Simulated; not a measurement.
# Geometry relaxation of AlBrClF

System: AlBrClF, SMILES [F][Al]([Cl])[Br].
Method: RHF-MP2, frozen core/def2-SVPD.

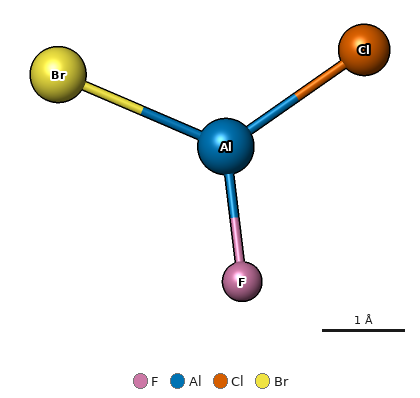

Figure 1. The input geometry (ball-and-stick view, seen at a tilt). Sticks mark near contacts.

### Input
```yaml
crystal:
  periodic: [false, false, false]
  atoms:
    - { symbol: F, position_ang: [0.280353, 0.545155, 1.670253] }
    - { symbol: Al, position_ang: [0.047802, 0.000254, 0.099059] }
    - { symbol: Cl, position_ang: [1.168118, -1.6426, -0.576688] }
    - { symbol: Br, position_ang: [-1.440674, 1.036892, -1.212924] }
basis:
  gaussian: { orbitals: def2-SVPD }
hamiltonian:
  xc: hf
output:
  forces: true
correlation:
  method: mp2
relax:
  f_tol: 0.003
  max_steps: 120
```

Run as:
```bash
dft run input.yaml --threads 1 --pin off --max-ram 2560MiB --backend cpu --events-out ev --progress --plain --runs-dir out
```

### What the program printed
```
The last accepted step is kept in [file] (removed where the run ends without a failure and the disk answers)
Engine: dft, aarch64-unknown-linux-gnu
Functional definition: HF
  exchange = exact_x
  correlation = 0
these checks for a lower state are left out or cut short: cluster_reference
1128 factors; integrals over basis functions are off by at most 3.6e-4 eV
mean field evaluation 1: about -91779.1864 eV, gradient 3.2e1 eV
mean field evaluation 2: about -91779.2057 eV, gradient 3.2e1 eV
mean field evaluation 4: about -91781.2657 eV, gradient 1.8e0 eV
mean field evaluation 8: about -91781.2842 eV, gradient 1.4e-4 eV
mean field -91781.28423207 eV, -3372.8999839398 hartree, gradient 8.2e-7 eV, S^2 0.000000; 0 other end points of the search recorded, 0 dependent functions left out
20 core orbitals not correlated: weight in the atoms' cores, before any rotation towards them, 1.000 or more for the frozen orbitals, at most 0.000 for the correlated occupied ones
reference -91781.28423207 eV, -3372.8999839398 hartree; 17, 17 occupied and 78, 78 virtual orbitals, 1128 factors
second order -17.22261146 eV of doubles, -0.00000000 eV of singles
the calculation of the forces begins
relax step   1: F+E_penalty+E_count = -91798.50684353 eV  Δ(F+E_penalty+E_count) = +0.000e0 eV  max|allowed force component| = 2.033e-1 eV/Å  Δτ_max = 0.0000 Å  (47 SCF iters, accepted)
these checks for a lower state are left out or cut short: starts, cluster_reference, orbital_swaps, neighbouring_geometries, increment
1128 factors; integrals over basis functions are off by at most 3.6e-4 eV
mean field evaluation 16: about -91781.2502 eV, gradient 8.5e-1 eV
mean field -91781.29012099 eV, -3372.9002003534 hartree, gradient 1.6e-6 eV, S^2 0.000000; 0 other end points of the search recorded, 0 dependent functions left out
20 core orbitals not correlated: weight in the atoms' cores, before any rotation towards them, 1.000 or more for the frozen orbitals, at most 0.000 for the correlated occupied ones
reference -91781.29012099 eV, -3372.9002003534 hartree; 17, 17 occupied and 78, 78 virtual orbitals, 1128 factors
second order -17.21873902 eV of doubles, -0.00000000 eV of singles
the calculation of the forces begins
relax step   2: F+E_penalty+E_count = -91798.50886000 eV  Δ(F+E_penalty+E_count) = -2.016e-3 eV  max|allowed force component| = 1.132e-1 eV/Å  Δτ_max = 0.0110 Å  (49 SCF iters, accepted)
these checks for a lower state are left out or cut short: starts, cluster_reference, orbital_swaps, neighbouring_geometries, increment
1128 factors; integrals over basis functions are off by at most 3.5e-4 eV
mean field evaluation 32: about -91781.2937 eV, gradient 2.9e-6 eV
mean field -91781.29366631 eV, -3372.9003306418 hartree, gradient 2.9e-6 eV, S^2 0.000000; 0 other end points of the search recorded, 0 dependent functions left out
20 core orbitals not correlated: weight in the atoms' cores, before any rotation towards them, 1.000 or more for the frozen orbitals, at most 0.000 for the correlated occupied ones
reference -91781.29366631 eV, -3372.9003306418 hartree; 17, 17 occupied and 78, 78 virtual orbitals, 1128 factors
second order -17.21544370 eV of doubles, -0.00000000 eV of singles
the calculation of the forces begins
relax step   3: F+E_penalty+E_count = -91798.50911001 eV  Δ(F+E_penalty+E_count) = -2.500e-4 eV  max|allowed force component| = 2.523e-2 eV/Å  Δτ_max = 0.0023 Å  (34 SCF iters, accepted)
these checks for a lower state are left out or cut short: starts, cluster_reference, orbital_swaps, neighbouring_geometries, increment
1128 factors; integrals over basis functions are off by at most 3.5e-4 eV
mean field -91781.29429175 eV, -3372.9003536262 hartree, gradient 2.0e-6 eV, S^2 0.000000; 0 other end points of the search recorded, 0 dependent functions left out
20 core orbitals not correlated: weight in the atoms' cores, before any rotation towards them, 1.000 or more for the frozen orbitals, at most 0.000 for the correlated occupied ones
reference -91781.29429175 eV, -3372.9003536262 hartree; 17, 17 occupied and 78, 78 virtual orbitals, 1128 factors
second order -17.21482789 eV of doubles, -0.00000000 eV of singles
the calculation of the forces begins
relax step   4: F+E_penalty+E_count = -91798.50911964 eV  Δ(F+E_penalty+E_count) = -9.629e-6 eV  max|allowed force component| = 4.678e-4 eV/Å  Δτ_max = 0.0006 Å  (33 SCF iters, accepted)
```

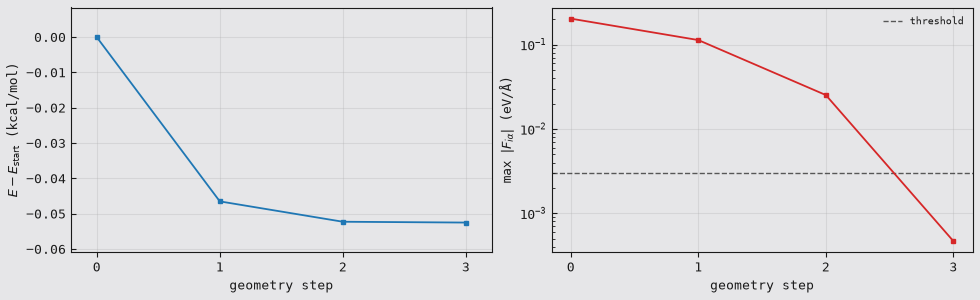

Figure 2. Progress of the relaxation, step by step (the first geometry is step 0 here and step 1 in the log). The largest moves after the best rigid fit, 0.012 Å, are those of Cl3 and Br4. Largest moves by element: Cl 0.012 Å, Br 0.011 Å, F 0.004 Å, Al 0.004 Å. Distances before and after: Al2–Cl3 2.100 → 2.091 Å, Al2–Br4 2.239 → 2.231 Å, F1–Al2 1.679 → 1.672 Å. The energy falls by 0.05 kcal/mol in 3 geometry steps. The largest force component goes from 0.2 to 0.00047 eV/Å. (Atoms are counted from 1 in the order of the input.)

```
these checks for a lower state are left out or cut short: cluster_reference
1128 factors; integrals over basis functions are off by at most 3.5e-4 eV
mean field -91781.29429175 eV, -3372.9003536262 hartree, gradient 2.0e-6 eV, S^2 0.000000; 1 other end points of the search recorded, 0 dependent functions left out
20 core orbitals not correlated: weight in the atoms' cores, before any rotation towards them, 1.000 or more for the frozen orbitals, at most 0.000 for the correlated occupied ones
reference -91781.29429175 eV, -3372.9003536262 hartree; 17, 17 occupied and 78, 78 virtual orbitals, 1128 factors
second order -17.21482789 eV of doubles, -0.00000000 eV of singles
the calculation of the forces begins
Total energy: -91798.50911964 eV, -3373.5329868826 hartree
Atom 0 at     0.279499     0.544416     1.666416 Å, force    -0.000189     0.000043     0.000271 eV/Å
Atom 1 at     0.048705     0.000404     0.102615 Å, force     0.000468     0.000458     0.000356 eV/Å
Atom 2 at     1.160069    -1.634123    -0.578629 Å, force    -0.000073    -0.000365    -0.000373 eV/Å
Atom 3 at    -1.432674     1.029004    -1.210701 Å, force    -0.000206    -0.000135    -0.000255 eV/Å
Dipole moment:    -0.053854    -0.004736    -0.128640 e Å
Checks for a lower state left out: cluster_reference
```

### Trajectory as extended XYZ (Å, eV, eV/Å), 4 frames, from step=1 to step=4
```
4
Properties=species:S:1:pos:R:3:forces:R:3 step=1 energy=-91798.50684
F     0.2804    0.5452    1.6703   -0.0320  -0.0672  -0.2033
Al    0.0478    0.0003    0.0991    0.0428  -0.0046   0.0916
Cl    1.1681   -1.6426   -0.5767   -0.1006   0.1393   0.0434
Br   -1.4407    1.0369   -1.2129    0.0899  -0.0675   0.0683
4
Properties=species:S:1:pos:R:3:forces:R:3 step=2 energy=-91798.50886
F     0.2800    0.5451    1.6688   -0.0178  -0.0383  -0.1125
Al    0.0481    0.0002    0.1010    0.0280   0.0275   0.1132
Cl    1.1606   -1.6349   -0.5789   -0.0072   0.0092   0.0024
Br   -1.4332    1.0293   -1.2112   -0.0031   0.0016  -0.0031
4
Properties=species:S:1:pos:R:3:forces:R:3 step=3 energy=-91798.50911
F     0.2794    0.5445    1.6666   -0.0027  -0.0064  -0.0190
Al    0.0488    0.0004    0.1020    0.0040   0.0076   0.0252
Cl    1.1601   -1.6342   -0.5785    0.0021  -0.0033  -0.0023
Br   -1.4327    1.0290   -1.2105   -0.0034   0.0021  -0.0039
4
Properties=species:S:1:pos:R:3:forces:R:3 step=4 energy=-91798.50912
F     0.2795    0.5444    1.6664   -0.0002   0.0000   0.0003
Al    0.0487    0.0004    0.1026    0.0005   0.0005   0.0004
Cl    1.1601   -1.6341   -0.5786   -0.0001  -0.0004  -0.0004
Br   -1.4327    1.0290   -1.2107   -0.0002  -0.0001  -0.0003
```

### Key numbers

```csv
quantity,value
outcome,converged
total energy,−91798.5091 eV
mean-field energy,−91781.2943 eV
largest force (length of the vector) at the end,0.001 eV/Å
hardware,"1 thread of Arm Neoverse N1, 98 GiB of memory available, shared host"
wall time,67 s
peak memory,0.3 GiB
```
